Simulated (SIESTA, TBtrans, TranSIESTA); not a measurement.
# Transport through two Ni(100) faces with their outer planes 5.0 Å apart, part 2 of 4

How much does the conductance of two Ni(100) faces with their outer planes 5.0 Å apart change when one lead's moments are turned? The current runs along the third cell vector; the first and last atoms are layers of the leads.

SIESTA 5.4.2, TranSIESTA 5.4.2 and TBtrans 5.4.2; LDA, numerical atomic orbitals (SZP), PseudoDojo norm-conserving files converted to PSML; Green functions with half-infinite leads (the session's first sound run).

So far. Step 2 (One principal layer of the lead): SIESTA lists orbital radii in bohr. The longest on the lead's atoms, 6.13 bohr, is 3.24 Å, so two such orbitals overlap up to 6.49 Å; the nearest atoms of layers two apart are 8.97 Å apart. The projectors of the pseudopotentials let the Hamiltonian reach a little farther than the overlap.

## (3) Self-consistent junction, 0 V, case parallel

This step: LDA, numerical atomic orbitals (SZP), PseudoDojo norm-conserving files converted to PSML; open system by non-equilibrium Green functions (TranSIESTA 5.4.2).

The scattering region is made self-consistent with the leads attached; the density comes from a contour in the complex plane, and the charge is free to flow in or out.

The input, DEV.fdf:

```
SystemLabel DEV
NumberOfAtoms 12
NumberOfSpecies 1
%block ChemicalSpeciesLabel
  1 28 Ni
%endblock ChemicalSpeciesLabel
LatticeConstant 1.0 Ang
%block LatticeVectors
  2.489016 0.000000 0.000000
  0.000000 2.489016 0.000000
  0.000000 0.000000 24.360000
%endblock LatticeVectors
AtomicCoordinatesFormat Ang
%block AtomicCoordinatesAndAtomicSpecies
  0.000000 0.000000 0.880000 1
  1.244508 1.244508 2.640000 1
  0.000000 0.000000 4.400000 1
  1.244508 1.244508 6.160000 1
  0.000000 0.000000 7.920000 1
  1.244508 1.244508 9.680000 1
  0.000000 0.000000 14.680000 1
  1.244508 1.244508 16.440000 1
  0.000000 0.000000 18.200000 1
  1.244508 1.244508 19.960000 1
  0.000000 0.000000 21.720000 1
  1.244508 1.244508 23.480000 1
%endblock AtomicCoordinatesAndAtomicSpecies
%block DM.InitSpin
  1 0.70
  2 0.70
  3 0.70
  4 0.70
  5 0.70
  6 0.70
  7 0.70
  8 0.70
  9 0.70
  10 0.70
  11 0.70
  12 0.70
%endblock DM.InitSpin
XC.Functional LDA
XC.Authors PW92
PAO.BasisSize SZP
PAO.EnergyShift 0.01 Ry
PAO.SplitNorm 0.15
Mesh.Cutoff 300 Ry
ElectronicTemperature 300 K
Spin polarized
MaxSCFIterations 200
SCF.MustConverge true
SCF.DM.Tolerance 0.002
SCF.H.Tolerance 0.03 eV
TS.SCF.DM.Tolerance 0.0001
TS.SCF.H.Tolerance 2.205e-04 Ry
SCF.Mixer.Method Pulay
SCF.Mixer.Weight 0.05
SCF.Mixer.History 10
WriteMullikenPop 1
%block kgrid.MonkhorstPack
  10 0 0 0.0
  0 10 0 0.0
  0 0 2 0.0
%endblock kgrid.MonkhorstPack
%block TS.Elecs
  Left
  Right
%endblock TS.Elecs
%block TS.Elec.Left
  HS ELEC.TSHS
  DM-init bulk
  chemical-potential Left
  semi-inf-direction -A3
  electrode-position 1
  bulk true
  Eta 0.0001 eV
  Out-of-core true
  tbt.Out-of-core false
%endblock TS.Elec.Left
%block TS.Elec.Right
  HS ELEC.TSHS
  DM-init bulk
  chemical-potential Right
  semi-inf-direction +A3
  electrode-position end -1
  bulk true
  Eta 0.0001 eV
  Out-of-core true
  tbt.Out-of-core false
%endblock TS.Elec.Right
%block TS.ChemPots
  Left
  Right
%endblock TS.ChemPots
%block TS.ChemPot.Left
  mu V/2
  contour.eq
    begin
      C-Left
      T-Left
    end
%endblock TS.ChemPot.Left
%block TS.Contour.C-Left
  part circle
  from -130.0 eV + V/2 to -10 kT + V/2
  points 40
  method g-legendre
%endblock TS.Contour.C-Left
%block TS.Contour.T-Left
  part tail
  from prev to inf
  points 10
  method g-fermi
%endblock TS.Contour.T-Left
%block TS.ChemPot.Right
  mu -V/2
  contour.eq
    begin
      C-Right
      T-Right
    end
%endblock TS.ChemPot.Right
%block TS.Contour.C-Right
  part circle
  from -130.0 eV - V/2 to -10 kT - V/2
  points 40
  method g-legendre
%endblock TS.Contour.C-Right
%block TS.Contour.T-Right
  part tail
  from prev to inf
  points 10
  method g-fermi
%endblock TS.Contour.T-Right
TS.Elecs.Neglect.Principal true
TS.Contours.Eq.Pole 2.5 eV
%block TS.Contours.nEq
  neq
%endblock TS.Contours.nEq
%block TS.Contour.nEq.neq
  part line
  from -|V|/2 - 5 kT to |V|/2 + 5 kT
  delta 0.02 eV
  method mid-rule
%endblock TS.Contour.nEq.neq
Diag.ParallelOverK true
SaveElectrostaticPotential true
DM.UseSaveDM true
SolutionMethod transiesta
TS.Voltage 0 eV
TS.SCF.dQ.Converge false
TS.Contours.nEq.Eta 0.005 eV
```

On the command line:

```sh
OMP_NUM_THREADS=1 mpirun -n 4 siesta DEV.fdf > parallel.scf0.out
```

The log of the run:

```text
[set-up: chosen lines alone; mixer, timer, moment and ruler lines and repeats of a warning are left out throughout]
                           *  WELCOME TO SIESTA  *
reinit: Reading from file DEV.fdf
reinit: System Label: DEV
Semicore shell(s) with  8 electrons included in the valence for Ni
# WARNING: This information might be incomplete!
siesta: System type = bulk
initatomlists: Number of atoms, orbitals, and projectors:     12   156   216
redata: Spin configuration                          = collinear
redata: Mesh Cutoff                                 =   300.0000 Ry
redata: Max. number of SCF Iter                     =      200
Total number of electrons:   216.000000
siesta: k-grid: Number of k-points = 116
Electrode: Left has very few k-points in the semi-infinite direction, at least 20 is recommended.
ts: Voltage                                         =    0.0000 Volts
ts: Electronic temperature                          =  300.000000 K
ts: Solution method                                 =    BTD
ts:           >> Electrodes <<
ts: >> Left
ts:   Semi-infinite direction for electrode         = negative wrt. E3
ts:   Chemical shift                                =    0.000000 eV
ts:   Electronic temperature                        =  300.000000 K
ts:   Bulk H, S in electrode region                 =    T
ts: >> Right
ts:   Semi-infinite direction for electrode         = positive wrt. E3
ts:   Chemical shift                                =    0.000000 eV
ts:   Electronic temperature                        =  300.000000 K
ts:   Bulk H, S in electrode region                 =    T
ts:            >> Residual contour <<
ts:    Number of poles                              =   16
ts:          >> Equilibrium contour <<
 Left principal cell is perfect!
 Right principal cell is perfect!
Attempting to read DM, EDM from TSDE file... Failed...
Attempting to read DM from file... Failed...
transiesta: Initialization run using siesta
InitMesh: MESH = 30 x 30 x 256 = 230400
InitMesh: Mesh cutoff (required, used) =   300.000   305.230 Ry
[...]
iscf     Eharris(eV)        E_KS(eV)     FreeEng(eV)     dDmax    Ef(eV) dHmax(eV)
   scf:    1   -54563.610945   -54663.685343   -54663.720461  0.903715 -1.376835 90.684063
   scf:    2   -39216.177561   -49843.281974   -49843.303668  0.739623  1.287189**********
   scf:    3   -56022.128890   -54548.579466   -54548.639941  0.664155 -1.444408207.008988
   scf:    4   -48665.535575   -53000.934473   -53000.965641  0.437857 -3.756135624.247362
   scf:    5   -53798.765437   -53416.347142   -53416.378664  0.078674 -3.347130545.348185
   scf:    6   -53088.849714   -53255.005897   -53255.033946  0.025303 -3.421444576.644374
   scf:    7   -51168.525073   -52274.303120   -52274.336806  0.115028 -3.793643744.991761
   scf:    8   -55014.884708   -54699.709023   -54699.752853  0.322673 -3.130328 48.617819
   scf:    9   -54605.554843   -54679.432807   -54679.477030  0.126925 -3.904215 86.869671
   scf:   10   -54666.681797   -54673.371183   -54673.415287  0.028468 -3.972481 89.644916
   scf:   11   -54510.696961   -54621.654344   -54621.703985  0.153090 -4.056204154.060406
   scf:   12   -54280.677753   -54470.178487   -54470.233479  0.084080 -4.076339232.028557
   scf:   13   -54588.321613   -54709.804489   -54709.852305  0.177693 -3.670582 44.106509
   scf:   14   -54362.617026   -54575.230336   -54575.278937  0.107966 -3.466578168.850795
   scf:   15   -54680.631420   -54631.909139   -54631.960203  0.051534 -3.520480137.205921
   scf:   16   -54681.714825   -54658.381162   -54658.432249  0.041666 -3.515468119.335647
   scf:   17   -54674.699219   -54717.969100   -54718.018810  0.108289 -3.748167 29.738069
   scf:   18   -54723.786917   -54722.660973   -54722.709054  0.024126 -3.713795  4.034113
   scf:   19   -54722.781707   -54722.741158   -54722.788901  0.005432 -3.661204  2.103429
   scf:   20   -54722.773194   -54722.759959   -54722.807552  0.001473 -3.663712  1.337437
   scf:   21   -54722.762908   -54722.763110   -54722.810576  0.002111 -3.691118  1.581133
   scf:   22   -54722.751452   -54722.758422   -54722.805921  0.000873 -3.696999  1.837293
   scf:   23   -54722.766727   -54722.762990   -54722.810447  0.000604 -3.694021  1.567192
   scf:   24   -54722.753610   -54722.758627   -54722.806135  0.000979 -3.697735  1.884784
[... further lines left out ...]
ts-q:    71.729    71.740     0.232    71.740     0.227 -0.715E-01  0.871E+01
ts-scf:    4   -66136.507567   -66136.800052   -66136.800052  0.007526 -3.658542  4.270959
ts-q:    71.789    71.740     0.229    71.740     0.229 -0.133E-01  0.866E+01
ts-scf:    5   -66137.267965   -66137.054943   -66137.054943  0.009004 -3.658542  0.368617
ts-q:    71.784    71.740     0.235    71.740     0.236 -0.480E-02  0.866E+01
ts-scf:    6   -66137.555610   -66137.304335   -66137.304335  0.001041 -3.658542  0.243188
ts-q:    71.786    71.740     0.236    71.740     0.236 -0.138E-02  0.866E+01
ts-scf:    7   -66137.416611   -66137.359962   -66137.359962  0.000367 -3.658542  0.109060
ts-q:    71.789    71.740     0.238    71.740     0.237  0.445E-02  0.867E+01
ts-scf:    8   -66137.619552   -66137.489574   -66137.489574  0.000820 -3.658542  0.316700
ts-q:    71.788    71.740     0.237    71.740     0.236  0.106E-02  0.867E+01
ts-scf:    9   -66137.438382   -66137.464520   -66137.464520  0.000560 -3.658542  0.099253
ts-q:    71.783    71.740     0.235    71.740     0.236 -0.577E-02  0.867E+01
ts-scf:   10   -66137.385929   -66137.426977   -66137.426977  0.000932 -3.658542  0.326004
ts-q:    71.789    71.740     0.240    71.740     0.238  0.703E-02  0.867E+01
ts-scf:   11   -66137.744325   -66137.586174   -66137.586174  0.001669 -3.658542  0.480492
ts-q:    71.784    71.740     0.236    71.740     0.236 -0.349E-02  0.868E+01
ts-scf:   12   -66137.351679   -66137.471592   -66137.471592  0.001417 -3.658542  0.148188
ts-q:    71.785    71.740     0.237    71.740     0.237 -0.883E-03  0.868E+01
ts-scf:   13   -66137.540579   -66137.505722   -66137.505722  0.000318 -3.658542  0.019544
ts-q:    71.785    71.740     0.237    71.740     0.237 -0.739E-03  0.868E+01
ts-scf:   14   -66137.509240   -66137.507460   -66137.507460  0.000014 -3.658542  0.013282
ts-q:    71.786    71.740     0.237    71.740     0.237 -0.431E-03  0.868E+01
ts-scf:   15   -66137.501182   -66137.504276   -66137.504276  0.000099 -3.658542  0.002200
SCF Convergence by DM+H criterion
max |DM_out - DM_in|         :     0.0000987350
max |H_out - H_in|      (eV) :     0.0022003144
     Q(TS) - Q(dev)          :    -0.0004307278
SCF cycle converged after 15 iterations
[...]
siesta: E_KS(eV) =           -54723.4906
[...]
Max    1.161187    constrained
[...]
Max    1.161187    constrained
[...]
transiesta: Charge distribution, target =    216.00000
Total charge                  [Q]  :    112.33920    103.66037    215.99957
Device                        [D]  :     37.45755     34.32812
Left                          [E1] :    37.25589     34.48412
Left                 / device [C1] :     0.11963      0.11729
Right                         [E2] :    37.25589     34.48412
Right                / device [C2] :     0.11964      0.11730
Other                         [O]  :      0.13058      0.12940
Excess charge                [dQ]  : -4.30728E-04
[...]
siesta: Final energy (eV):
siesta:  Band Struct. =   -8045.588782
siesta:       Kinetic =   26021.066161
siesta:       Hartree =   40337.735693
siesta:         Edftu =       0.000000
siesta:       Eso     =       0.000000
siesta:    Ext. field =       0.000000
siesta:         Exch. =   -6424.521152
siesta:         Corr. =    -508.076020
siesta:     Bulk bias =       0.000000
siesta:   Exch.-corr. =   -6932.597173
siesta:  Ion-electron = -107515.221631
siesta:       Ion-ion =   -6634.473656
siesta:       Ekinion =       0.000000
siesta: D3 dispersion =       0.000000
siesta:         Total =  -54723.490605
ts:         E-dN  =       0.000000
ts:     Band Stru =   -2658.565912
ts:       Kinetic =    8687.351550
ts:      Ion-elec = -101595.520691
ts:         Total =  -66137.504276
siesta:         Fermi =      -3.658542
siesta: Atomic forces (eV/Ang):
siesta:      1    0.000000   -0.000000   -0.000894
siesta:      2   -0.000000   -0.000000    0.014471
siesta:      3    0.000000   -0.000000   -0.241118
siesta:      4   -0.000000    0.000000    0.423767
siesta:      5    0.000000   -0.000000    0.217225
siesta:      6    0.000000    0.000000   -1.161124
siesta:      7    0.000000    0.000000    1.161187
siesta:      8   -0.000000   -0.000000   -0.216986
siesta:      9    0.000000    0.000000   -0.423934
siesta:     10   -0.000000   -0.000000    0.241052
siesta:     11    0.000000    0.000000   -0.014507
siesta:     12   -0.000000    0.000000    0.000860
siesta: ----------------------------------------
siesta:    Tot    0.000000    0.000000    0.000000
[...]
WARNING: BASIS_ENTHALPY and BASIS_HARRIS_ENTHALPY files are deprecated. They will be removed in future releases.
[...]
Mulliken Atomic Populations:
Atom #   charge [q] valence [e]      Sz [e]  Species
     1    -0.000001   18.000001    0.693238  Ni
     2    -0.000018   18.000018    0.693236  Ni
     3    -0.001839   18.001839    0.693406  Ni
     4     0.013386   17.986614    0.693652  Ni
     5    -0.227598   18.227598    0.708727  Ni
     6     0.216290   17.783710    0.857153  Ni
     7     0.216306   17.783694    0.857165  Ni
     8    -0.227614   18.227614    0.708724  Ni
     9     0.013375   17.986625    0.693650  Ni
    10    -0.001841   18.001841    0.693405  Ni
    11    -0.000017   18.000017    0.693237  Ni
    12     0.000001   17.999999    0.693239  Ni
-------------------------------------------
 Total     0.000431                8.678832
[...]
Job completed
Job completed
```

It took 2.1 min on 4 MPI ranks of AMD EPYC 7B13 (Zen 3), shared host; peak memory 0.8 GiB.

Numbers from this step:

```
orbitals                         : 156
excess charge of the open region : -4.31e-4 e
```

Mulliken moment by atom:

```tsv
atom	Mulliken moment (μB)
Ni1	0.694
Ni2	0.694
Ni3	0.694
Ni4	0.694
Ni5	0.709
Ni6	0.857
Ni7	0.857
Ni8	0.709
Ni9	0.694
Ni10	0.694
Ni11	0.694
Ni12	0.694
```

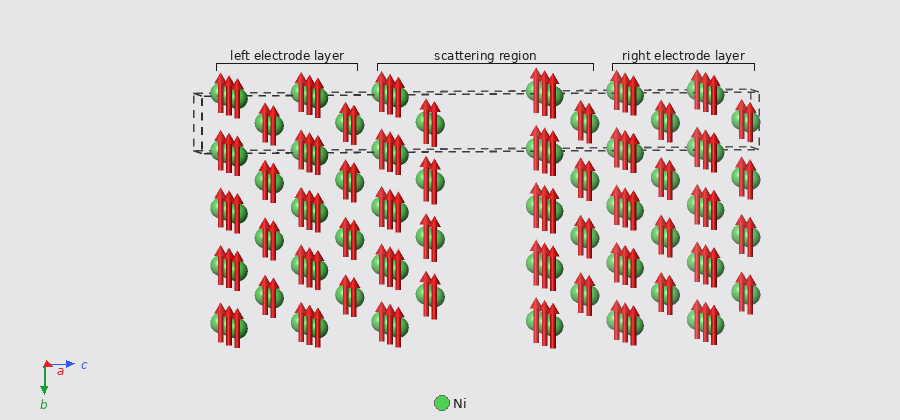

Mulliken moment as arrows, the longest 0.857 μB. Up and down stand for the sign. Arrows give size and sign along the axis of quantisation, drawn up and down the page. 2×4×1 cells are drawn. Some periodic images of atoms are drawn too.

The potential energy less E_F, planar mean oscillates, so the rows of the table below give means over windows of 1.81 Å about each position, cut where the curve ends. Its maxima inside the range that stand out by 2 % of the span (Å: eV): 1.7: -2.78, 3.5: -2.71, 5.2: -2.78, 7.0: -2.81, 8.8: -3.01, 12.2: 4.13, 15.6: -3.01, 17.3: -2.81, 19.1: -2.78, 20.8: -2.71, 22.6: -2.78. Its minima: 0.9: -23.9, 2.7: -23.9, 4.4: -23.9, 6.2: -24.0, 7.9: -24.0, 9.7: -24.0, 14.7: -24.0, 16.5: -24.0, 18.2: -24.0, 20.0: -23.9, 21.7: -23.9, 23.5: -23.9.

Electrostatic, planar mean. Potential energy less E_F, planar mean against z; means over each step:

```tsv
z (Å)	potential energy less E_F, planar mean (eV)
0.91	-11.4
2.71	-11.4
4.52	-11.5
6.33	-11.5
8.14	-11.6
9.95	-10.2
11.76	3.87
13.57	-0.853
15.38	-12.1
17.20	-12.1
19.00	-12.0
20.81	-12.0
22.62	-12.0
```

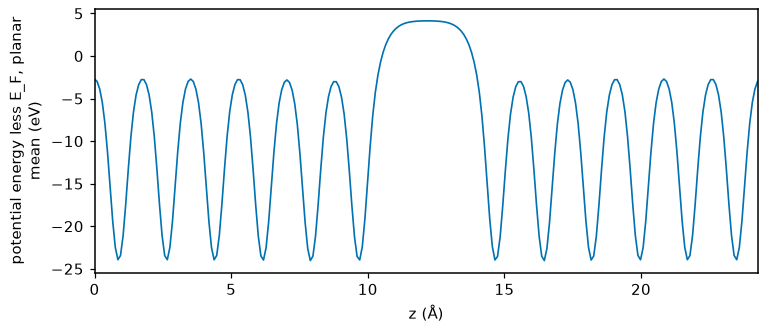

Potential energy less E_F, planar mean against z.

The open region is not held to a fixed charge; it ends 4.3e-4 electron under neutrality, which is small. The largest force on an atom between the electrode layers and over 3 Å from them is 1.2 eV/Å, so this geometry lies well off its minimum at this level.

[end of part 2 of 4]

[Logs are printed without paths, hosts, clocks, repeated set-up lines and the standing remarks that a program may print on its own settings, such as how far it seeks lower states.]

[Hosts, paths, dates, database ids (printed as entryN), source tags and the programs' standing remarks are cut or masked in the printed files.]

[The hand estimate by Mott's formula is printed only where it lies within 25 % of the full integral.]
